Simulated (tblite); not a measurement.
Geometry relaxation of C2H4F4PSi (part 1 of 2)

System: C2H4F4PSi, multiplicity 2.
Method: GFN2-xTB geometry optimisation, gas phase (tblite 0.8.0).

It belongs to a series of runs on one base structure; here: H removed from sp3 C.

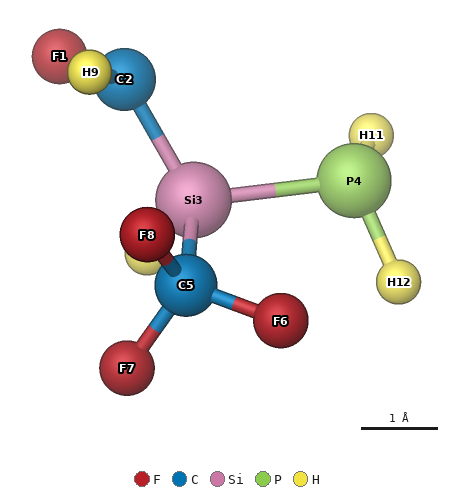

The starting structure (ball-and-stick view, seen at a tilt; atoms are numbered from 1 in the order of the input).

The input
```
{"job": {"kind": "relax", "xc": "GFN2-xTB", "basis": "xTB"}, "charge": 0, "multiplicity": 2}
F      0.165800     2.917600     0.606800
C     -0.262400     1.688700     1.025100
Si     0.187200     0.302000    -0.119700
P      1.759900    -1.010400     0.652800
C     -1.262200    -0.781200    -0.566100
F     -0.932100    -2.112500    -0.410000
F     -1.549900    -0.570000    -1.911100
F     -2.345700    -0.511400     0.248000
H     -1.315000     1.684900     1.322800
H      0.682200     0.896000    -1.355700
H      3.037200    -0.364900     0.760000
H      1.836400    -2.139400    -0.278800
```

The first line tells a small driver script what to run in tblite; the rest is the geometry in Å.

Machine: 1 CPU thread, shared host.

Launched with:
```bash
OMP_NUM_THREADS=1 python <driver script> task.json out
```

What the program printed
```
step      E/eV     max force
  0    -799.27274    2.700
  1    -799.57978    1.542
  2    -799.90220    1.657
  3    -800.09035    1.247
  4    -800.21525    0.806
  5    -800.25402    0.546
  6    -800.29079    0.380
  7    -800.30651    0.364
  8    -800.32251    0.283
  9    -800.33332    0.306
 10    -800.34295    0.246
 11    -800.35199    0.264
 12    -800.35993    0.241
 13    -800.36511    0.206
 14    -800.36912    0.176
 15    -800.37260    0.181
 16    -800.37513    0.123
 17    -800.37715    0.108
 18    -800.37895    0.186
 19    -800.38081    0.209
 20    -800.38296    0.165
 21    -800.38514    0.160
 22    -800.38682    0.125
 23    -800.38808    0.108
 24    -800.38911    0.101
 25    -800.38981    0.058
 26    -800.39023    0.055
 27    -800.39056    0.052
 28    -800.39097    0.081
 29    -800.39176    0.113
 30    -800.39314    0.134
 31    -800.39495    0.113
 32    -800.39625    0.082
 33    -800.39682    0.046
 34    -800.39708    0.045
 35    -800.39737    0.054
 36    -800.39786    0.063
 37    -800.39843    0.063
 38    -800.39881    0.033
 39    -800.39900    0.037
 40    -800.39916    0.042
 41    -800.39938    0.051
 42    -800.39982    0.054
 43    -800.40035    0.054
 44    -800.40088    0.063
 45    -800.40137    0.055
 46    -800.40183    0.046
 47    -800.40213    0.048
 48    -800.40234    0.045
 49    -800.40258    0.046
 50    -800.40301    0.048
 51    -800.40347    0.054
 52    -800.40391    0.047
 53    -800.40415    0.044
 54    -800.40425    0.017
 55    -800.40429    0.016
 56    -800.40430    0.014
 57    -800.40432    0.010
 58    -800.40433    0.011
 59    -800.40436    0.016
 60    -800.40439    0.016
 61    -800.40443    0.021
 62    -800.40449    0.023
 63    -800.40455    0.021
 64    -800.40462    0.021
 65    -800.40467    0.015
 66    -800.40470    0.015
 67    -800.40473    0.014
 68    -800.40476    0.016
 69    -800.40479    0.016
 70    -800.40482    0.011
 71    -800.40483    0.010
 72    -800.40485    0.009
```

Trajectory as extended XYZ (Å, eV, eV/Å), 39 of the 73 frames kept, from step=0 to step=72
```
12
Properties=species:S:1:pos:R:3:forces:R:3 step=0 energy=-799.27274
F     0.1658    2.9176    0.6068   -0.2560  -0.6080   0.6010
C    -0.2624    1.6887    1.0251   -0.6170   0.1040  -0.8480
Si    0.1872    0.3020   -0.1197    2.1090   1.6780  -0.1550
P     1.7599   -1.0104    0.6528    0.4190  -1.6370   0.9700
C    -1.2622   -0.7812   -0.5661   -0.9010  -0.9790  -0.2890
F    -0.9321   -2.1125   -0.4100   -0.8310   1.0690  -0.3250
F    -1.5499   -0.5700   -1.9111   -0.3500  -0.5960   1.7780
F    -2.3457   -0.5114    0.2480    0.7560  -0.6540  -1.4160
H    -1.3150    1.6849    1.3228    0.3430   0.5530   0.3690
H     0.6822    0.8960   -1.3557   -0.1940   0.1130  -0.3580
H     3.0372   -0.3649    0.7600   -0.8620  -0.4270  -0.8400
H     1.8364   -2.1394   -0.2788    0.3840   1.3840   0.5120
12
Properties=species:S:1:pos:R:3:forces:R:3 step=2 energy=-799.90220
F     0.1565    2.8992    0.6354    0.0990   0.4520   0.3300
C    -0.2921    1.6910    0.9865   -0.2450  -0.1970  -0.4400
Si    0.2733    0.3521   -0.1277    0.5000  -0.8160   0.0180
P     1.7724   -1.0821    0.7070   -0.3670  -0.1500   1.2470
C    -1.2657   -0.7962   -0.5671    1.3090   0.8810   0.5060
F    -0.9689   -2.0830   -0.4239   -0.0260  -0.8100   0.0220
F    -1.5744   -0.5977   -1.8448   -0.5290  -0.0700  -0.5310
F    -2.3271   -0.5406    0.1898   -0.6440  -0.0170   0.0890
H    -1.3033    1.7116    1.3436   -0.2260   0.2710   0.4590
H     0.6768    0.9061   -1.3825    0.1320   0.3300  -0.7590
H     2.9960   -0.3875    0.7162   -0.4180  -0.3540  -0.6810
H     1.8576   -2.0737   -0.2585    0.4150   0.4800  -0.2600
12
Properties=species:S:1:pos:R:3:forces:R:3 step=4 energy=-800.21525
F     0.1547    2.9072    0.6773    0.1170   0.2550   0.2570
C    -0.3288    1.6858    0.9301   -0.1190   0.0990  -0.3460
Si    0.3677    0.3507   -0.1349   -0.3490  -0.7170  -0.1200
P     1.7617   -1.1431    0.8181   -0.2780   0.2140   0.4470
C    -1.2187   -0.7769   -0.5486   -0.1850  -0.1140  -0.1390
F    -0.9943   -2.0969   -0.4317    0.4220  -0.2800   0.1900
F    -1.6146   -0.6193   -1.8208    0.2260   0.2560  -0.5100
F    -2.3397   -0.5602    0.1532    0.0100   0.3360   0.5590
H    -1.3046    1.7451    1.3846   -0.0100  -0.0690   0.2090
H     0.6790    0.9294   -1.4396    0.1190   0.0220  -0.1300
H     2.9425   -0.4234    0.6463   -0.1000  -0.1410  -0.2220
H     1.8962   -1.9989   -0.2602    0.1460   0.1400  -0.1960
12
Properties=species:S:1:pos:R:3:forces:R:3 step=6 energy=-800.29079
F     0.1603    2.9195    0.6994    0.0460  -0.0940   0.2050
C    -0.3421    1.6905    0.8995   -0.1410   0.0680  -0.3290
Si    0.3632    0.3182   -0.1436   -0.3240   0.1490  -0.1320
P     1.7469   -1.1450    0.8563    0.0000  -0.0870  -0.1720
C    -1.2244   -0.7830   -0.5544   -0.2320  -0.2050  -0.1420
F    -0.9774   -2.1096   -0.4235    0.0550   0.1920   0.0210
F    -1.6081   -0.6106   -1.8392    0.1570  -0.0050   0.1100
F    -2.3363   -0.5465    0.1743    0.3390   0.0720   0.0590
H    -1.3029    1.7465    1.4022    0.2090  -0.0950   0.0400
H     0.6856    0.9323   -1.4534    0.0430  -0.1850   0.1710
H     2.9269   -0.4371    0.6231   -0.1260  -0.0360  -0.0340
H     1.9096   -1.9760   -0.2667   -0.0260   0.2270   0.2030
12
Properties=species:S:1:pos:R:3:forces:R:3 step=8 energy=-800.32251
F     0.1673    2.9218    0.7231    0.0800  -0.1250   0.1270
C    -0.3579    1.6961    0.8639   -0.1520   0.0440  -0.2080
Si    0.3409    0.3073   -0.1548   -0.0290   0.2810   0.0170
P     1.7370   -1.1478    0.8667   -0.0470   0.0470  -0.1930
C    -1.2323   -0.7921   -0.5626    0.2020   0.0820   0.0440
F    -0.9657   -2.1094   -0.4181   -0.1190   0.0570  -0.0620
F    -1.5981   -0.6069   -1.8465   -0.0820  -0.1440   0.1030
F    -2.3183   -0.5349    0.1904    0.1220  -0.0540  -0.0830
H    -1.2904    1.7410    1.4145    0.1400  -0.0930   0.0360
H     0.6924    0.9225   -1.4516    0.0470  -0.1890   0.0960
H     2.9114   -0.4458    0.6092   -0.0860   0.0590   0.0440
H     1.9149   -1.9525   -0.2601   -0.0740   0.0360   0.0790
12
Properties=species:S:1:pos:R:3:forces:R:3 step=9 energy=-800.33332
F     0.1718    2.9196    0.7358    0.1110  -0.0730   0.0950
C    -0.3681    1.6993    0.8445   -0.1440   0.0740  -0.1270
Si    0.3330    0.3102   -0.1589    0.0920   0.1530   0.0780
P     1.7320   -1.1488    0.8675   -0.1010   0.1580  -0.0990
C    -1.2301   -0.7936   -0.5646    0.2610   0.1430   0.0720
F    -0.9645   -2.1078   -0.4177   -0.0990  -0.0440  -0.0580
F    -1.5967   -0.6094   -1.8461   -0.1330  -0.1410   0.0300
F    -2.3084   -0.5322    0.1938    0.0090  -0.0480  -0.0540
H    -1.2822    1.7372    1.4205    0.0510  -0.0950   0.0660
H     0.6960    0.9145   -1.4493    0.0770  -0.1410  -0.0110
H     2.9026   -0.4482    0.6040   -0.0430   0.1010   0.0680
H     1.9157   -1.9416   -0.2555   -0.0800  -0.0870  -0.0580
12
Properties=species:S:1:pos:R:3:forces:R:3 step=11 energy=-800.35199
F     0.1865    2.9123    0.7639    0.1240   0.0420   0.0640
C    -0.3947    1.7108    0.8040   -0.0860   0.1260   0.0160
Si    0.3275    0.3223   -0.1616    0.1670  -0.0970   0.0520
P     1.7176   -1.1419    0.8653   -0.0830   0.1580   0.0400
C    -1.2159   -0.7910   -0.5656    0.0200   0.0140  -0.0010
F    -0.9670   -2.1069   -0.4200    0.0440  -0.1020  -0.0020
F    -1.6015   -0.6213   -1.8426   -0.0860  -0.0460  -0.0490
F    -2.2901   -0.5297    0.1966   -0.0700   0.0210   0.0390
H    -1.2663    1.7251    1.4361   -0.0930  -0.0660   0.1070
H     0.7079    0.8933   -1.4486    0.1330  -0.0310  -0.1920
H     2.8851   -0.4457    0.5988    0.0330   0.1560   0.0940
H     1.9121   -1.9280   -0.2524   -0.1030  -0.1740  -0.1690
12
Properties=species:S:1:pos:R:3:forces:R:3 step=13 energy=-800.36511
F     0.2056    2.9076    0.7890    0.0310   0.0370   0.0760
C    -0.4194    1.7273    0.7752    0.0260   0.0170   0.0560
Si    0.3296    0.3300   -0.1616    0.0130   0.0030  -0.1140
P     1.7035   -1.1270    0.8598    0.0830  -0.0900   0.0450
C    -1.2065   -0.7900   -0.5673   -0.1680  -0.1090  -0.0490
F    -0.9660   -2.1103   -0.4219    0.1010  -0.0100   0.0380
F    -1.6094   -0.6336   -1.8418   -0.0210   0.0160  -0.0180
F    -2.2784   -0.5266    0.2011   -0.0260   0.0220   0.0370
H    -1.2587    1.7106    1.4529   -0.0550   0.0160   0.0390
H     0.7256    0.8730   -1.4573    0.1090  -0.0010  -0.1620
H     2.8751   -0.4319    0.6041    0.0210   0.1260   0.0730
H     1.9001   -1.9298   -0.2582   -0.1130  -0.0250  -0.0210
12
Properties=species:S:1:pos:R:3:forces:R:3 step=15 energy=-800.37260
F     0.2162    2.9077    0.8039   -0.0480  -0.0300   0.0870
C    -0.4270    1.7353    0.7696    0.0860  -0.0870   0.0340
Si    0.3308    0.3339   -0.1685   -0.0970   0.0770  -0.1320
P     1.7030   -1.1237    0.8578    0.0770  -0.0970   0.0020
C    -1.2105   -0.7941   -0.5700   -0.0210  -0.0020  -0.0030
F    -0.9593   -2.1135   -0.4204    0.0270   0.0560   0.0250
F    -1.6158   -0.6387   -1.8437   -0.0400  -0.0210   0.0140
F    -2.2772   -0.5245    0.2053    0.0010  -0.0450  -0.0150
H    -1.2596    1.7048    1.4616    0.0540   0.0590  -0.0550
H     0.7414    0.8634   -1.4722    0.0500  -0.0260  -0.0470
H     2.8739   -0.4152    0.6141   -0.0320   0.0340   0.0260
H     1.8854   -1.9360   -0.2634   -0.0570   0.0810   0.0640
12
Properties=species:S:1:pos:R:3:forces:R:3 step=17 energy=-800.37715
F     0.2196    2.9063    0.8187   -0.0290  -0.0430   0.0630
C    -0.4259    1.7351    0.7693    0.0810  -0.0630   0.0330
Si    0.3279    0.3388   -0.1806   -0.0270  -0.0090  -0.0270
P     1.7063   -1.1270    0.8591   -0.0690   0.0810  -0.0080
C    -1.2141   -0.7963   -0.5718    0.0600   0.0730   0.0080
F    -0.9532   -2.1127   -0.4178   -0.0030   0.0440   0.0110
F    -1.6231   -0.6433   -1.8443   -0.0530  -0.0480   0.0040
F    -2.2777   -0.5264    0.2069   -0.0070  -0.0590  -0.0140
H    -1.2575    1.7056    1.4636    0.0600   0.0220  -0.0780
H     0.7545    0.8569   -1.4862    0.0150  -0.0360   0.0010
H     2.8709   -0.4031    0.6211   -0.0410  -0.0250  -0.0100
H     1.8735   -1.9346   -0.2639    0.0140   0.0620   0.0170
12
Properties=species:S:1:pos:R:3:forces:R:3 step=19 energy=-800.38081
F     0.2221    2.9014    0.8388    0.0600   0.0140   0.0160
C    -0.4215    1.7320    0.7674    0.0620  -0.0090   0.0400
Si    0.3239    0.3430   -0.1934    0.0780  -0.0570   0.0360
P     1.7020   -1.1233    0.8602   -0.1460   0.1500   0.0050
C    -1.2139   -0.7942   -0.5737   -0.0140   0.0200  -0.0160
F    -0.9477   -2.1082   -0.4148    0.0320   0.0030   0.0050
F    -1.6330   -0.6514   -1.8439   -0.0350  -0.0290  -0.0180
F    -2.2763   -0.5317    0.2079   -0.0200  -0.0120   0.0180
H    -1.2502    1.7064    1.4612   -0.0390  -0.0520  -0.0350
H     0.7676    0.8468   -1.4980   -0.0050  -0.0240  -0.0030
H     2.8633   -0.3951    0.6250   -0.0200  -0.0300  -0.0230
H     1.8648   -1.9264   -0.2627    0.0480   0.0240  -0.0250
12
Properties=species:S:1:pos:R:3:forces:R:3 step=21 energy=-800.38514
F     0.2303    2.8951    0.8654    0.1430   0.0690  -0.0220
C    -0.4104    1.7280    0.7692    0.0310   0.0070   0.0250
Si    0.3225    0.3458   -0.2078    0.0620   0.0220   0.0190
P     1.6860   -1.1071    0.8596   -0.0620   0.0230   0.0060
C    -1.2153   -0.7905   -0.5775   -0.0790  -0.0600  -0.0200
F    -0.9378   -2.1016   -0.4106    0.0580  -0.0230  -0.0070
F    -1.6481   -0.6641   -1.8449   -0.0100   0.0000  -0.0120
F    -2.2753   -0.5390    0.2107   -0.0130   0.0440   0.0250
H    -1.2434    1.7024    1.4541   -0.1230  -0.1010   0.0050
H     0.7839    0.8312   -1.5119   -0.0300   0.0020  -0.0200
H     2.8521   -0.3867    0.6292   -0.0170  -0.0120  -0.0160
H     1.8568   -1.9142   -0.2616    0.0420   0.0300   0.0170
12
Properties=species:S:1:pos:R:3:forces:R:3 step=23 energy=-800.38808
F     0.2425    2.8934    0.8799    0.0950   0.0110  -0.0080
C    -0.3990    1.7262    0.7760   -0.0060   0.0050   0.0140
Si    0.3244    0.3484   -0.2164   -0.0640   0.0850  -0.0170
P     1.6724   -1.0947    0.8591    0.0540  -0.0870   0.0170
C    -1.2200   -0.7902   -0.5807    0.0000  -0.0250   0.0090
F    -0.9280   -2.0986   -0.4082    0.0160  -0.0070  -0.0170
F    -1.6590   -0.6723   -1.8465   -0.0080  -0.0040   0.0140
F    -2.2767   -0.5420    0.2137    0.0110   0.0310  -0.0040
H    -1.2459    1.6943    1.4469   -0.0480  -0.0580  -0.0300
H     0.7918    0.8219   -1.5220   -0.0440   0.0190  -0.0280
H     2.8444   -0.3822    0.6317   -0.0310   0.0010   0.0040
H     1.8543   -1.9049   -0.2597    0.0220   0.0290   0.0470
12
Properties=species:S:1:pos:R:3:forces:R:3 step=25 energy=-800.38981
F     0.2537    2.8926    0.8852    0.0140  -0.0480   0.0260
C    -0.3943    1.7273    0.7805   -0.0050   0.0040  -0.0100
Si    0.3227    0.3534   -0.2205   -0.0570   0.0090  -0.0040
P     1.6688   -1.0941    0.8610    0.0190  -0.0200   0.0210
C    -1.2219   -0.7914   -0.5815    0.0460   0.0270   0.0100
F    -0.9228   -2.0982   -0.4083   -0.0160   0.0080  -0.0090
F    -1.6643   -0.6760   -1.8465   -0.0060  -0.0100   0.0170
F    -2.2770   -0.5412    0.2148    0.0220  -0.0020  -0.0070
H    -1.2504    1.6871    1.4416    0.0200   0.0140  -0.0420
H     0.7917    0.8198   -1.5283   -0.0450   0.0210  -0.0190
H     2.8391   -0.3808    0.6325   -0.0130   0.0130   0.0170
H     1.8557   -1.8992   -0.2565    0.0200  -0.0160   0.0010
12
Properties=species:S:1:pos:R:3:forces:R:3 step=27 energy=-800.39056
F     0.2617    2.8885    0.8937    0.0090  -0.0280   0.0340
C    -0.3935    1.7289    0.7790    0.0000  -0.0090  -0.0240
Si    0.3188    0.3569   -0.2244    0.0280  -0.0410  -0.0020
P     1.6659   -1.0934    0.8633   -0.0190   0.0230  -0.0040
C    -1.2204   -0.7908   -0.5821   -0.0030   0.0020  -0.0070
F    -0.9202   -2.0970   -0.4085   -0.0040   0.0010   0.0030
F    -1.6683   -0.6800   -1.8453    0.0040   0.0040  -0.0020
F    -2.2743   -0.5411    0.2157    0.0120   0.0010   0.0120
H    -1.2501    1.6835    1.4376   -0.0010   0.0360  -0.0170
H     0.7911    0.8175   -1.5339   -0.0480   0.0190  -0.0070
H     2.8338   -0.3783    0.6338    0.0060   0.0240   0.0250
H     1.8566   -1.8954   -0.2547    0.0160  -0.0330  -0.0120
12
Properties=species:S:1:pos:R:3:forces:R:3 step=28 energy=-800.39097
F     0.2665    2.8851    0.9000    0.0180  -0.0090   0.0340
C    -0.3930    1.7294    0.7772    0.0010  -0.0190  -0.0280
Si    0.3171    0.3578   -0.2270    0.0660  -0.0460  -0.0050
P     1.6637   -1.0922    0.8643   -0.0220   0.0240  -0.0250
C    -1.2195   -0.7902   -0.5827   -0.0310  -0.0180  -0.0110
F    -0.9188   -2.0961   -0.4085    0.0050  -0.0070   0.0080
F    -1.6707   -0.6822   -1.8447    0.0060   0.0140  -0.0140
F    -2.2722   -0.5411    0.2165    0.0040   0.0060   0.0210
H    -1.2496    1.6826    1.4347   -0.0200   0.0390  -0.0040
H     0.7895    0.8164   -1.5374   -0.0480   0.0180  -0.0020
H     2.8308   -0.3759    0.6355    0.0090   0.0250   0.0270
H     1.8574   -1.8942   -0.2540    0.0130  -0.0270  -0.0010
12
Properties=species:S:1:pos:R:3:forces:R:3 step=30 energy=-800.39314
F     0.2919    2.8672    0.9302    0.0360   0.0270   0.0250
C    -0.3880    1.7292    0.7708    0.0010  -0.0380  -0.0290
Si    0.3137    0.3586   -0.2389    0.1310  -0.0230  -0.0140
P     1.6539   -1.0865    0.8664    0.0030   0.0050  -0.0910
C    -1.2175   -0.7889   -0.5855   -0.0870  -0.0670  -0.0130
F    -0.9122   -2.0931   -0.4083    0.0150  -0.0330   0.0170
F    -1.6813   -0.6909   -1.8430    0.0060   0.0360  -0.0380
F    -2.2635   -0.5403    0.2220   -0.0270   0.0130   0.0360
H    -1.2516    1.6826    1.4169   -0.0610   0.0430   0.0250
H     0.7732    0.8167   -1.5545   -0.0300   0.0140   0.0050
H     2.8188   -0.3622    0.6478    0.0060   0.0100   0.0310
H     1.8639   -1.8932   -0.2499    0.0060   0.0140   0.0480
12
Properties=species:S:1:pos:R:3:forces:R:3 step=32 energy=-800.39625
F     0.3289    2.8399    0.9685    0.0300   0.0200   0.0140
C    -0.3756    1.7234    0.7677   -0.0270  -0.0330  -0.0040
Si    0.3174    0.3548   -0.2543    0.0440   0.0250  -0.0170
P     1.6453   -1.0814    0.8644    0.0310  -0.0040  -0.0760
C    -1.2188   -0.7893   -0.5885   -0.0440  -0.0470   0.0090
F    -0.9050   -2.0916   -0.4078   -0.0180  -0.0430   0.0090
F    -1.6942   -0.6975   -1.8420   -0.0010   0.0300  -0.0190
F    -2.2557   -0.5388    0.2303   -0.0380  -0.0060   0.0150
H    -1.2624    1.6918    1.3845   -0.0240   0.0370   0.0050
H     0.7354    0.8280   -1.5785    0.0200   0.0000   0.0000
H     2.8063   -0.3423    0.6706    0.0040  -0.0260   0.0140
H     1.8797   -1.8976   -0.2410    0.0210   0.0460   0.0500
12
Properties=species:S:1:pos:R:3:forces:R:3 step=34 energy=-800.39708
F     0.3320    2.8373    0.9693    0.0160  -0.0110   0.0080
C    -0.3735    1.7197    0.7702   -0.0120   0.0080   0.0030
Si    0.3211    0.3530   -0.2551   -0.0420   0.0120  -0.0090
P     1.6478   -1.0823    0.8612    0.0010   0.0180   0.0040
C    -1.2210   -0.7911   -0.5876    0.0070  -0.0050   0.0140
F    -0.9070   -2.0939   -0.4076   -0.0380  -0.0190  -0.0040
F    -1.6939   -0.6946   -1.8425    0.0000   0.0070   0.0140
F    -2.2582   -0.5392    0.2310   -0.0160  -0.0190  -0.0070
H    -1.2665    1.6981    1.3790   -0.0090   0.0190  -0.0060
H     0.7273    0.8338   -1.5797    0.0320  -0.0030  -0.0080
H     2.8079   -0.3425    0.6742    0.0250  -0.0170   0.0030
H     1.8852   -1.8987   -0.2384    0.0360   0.0110  -0.0120
12
Properties=species:S:1:pos:R:3:forces:R:3 step=36 energy=-800.39786
F     0.3354    2.8352    0.9703   -0.0020  -0.0370   0.0070
C    -0.3732    1.7181    0.7726    0.0020   0.0420   0.0030
Si    0.3201    0.3538   -0.2568   -0.0540  -0.0200   0.0030
P     1.6497   -1.0807    0.8583   -0.0220   0.0240   0.0480
C    -1.2232   -0.7939   -0.5856    0.0090   0.0160   0.0030
F    -0.9124   -2.0980   -0.4077   -0.0340   0.0120  -0.0120
F    -1.6938   -0.6917   -1.8417    0.0040  -0.0120   0.0250
F    -2.2625   -0.5418    0.2309    0.0050  -0.0170  -0.0100
H    -1.2706    1.7042    1.3754    0.0010   0.0100  -0.0120
H     0.7271    0.8364   -1.5809    0.0220  -0.0090  -0.0020
H     2.8117   -0.3455    0.6763    0.0370   0.0080  -0.0010
H     1.8928   -1.8967   -0.2371    0.0320  -0.0170  -0.0520
```

Run time: the GFN2-xTB geometry optimisation behind this (12 atoms in its input) took 0.52 s (wall time) on one thread of Arm Neoverse V1, with a peak memory of 0.18 GiB. The machine was shared, so the time is rough.
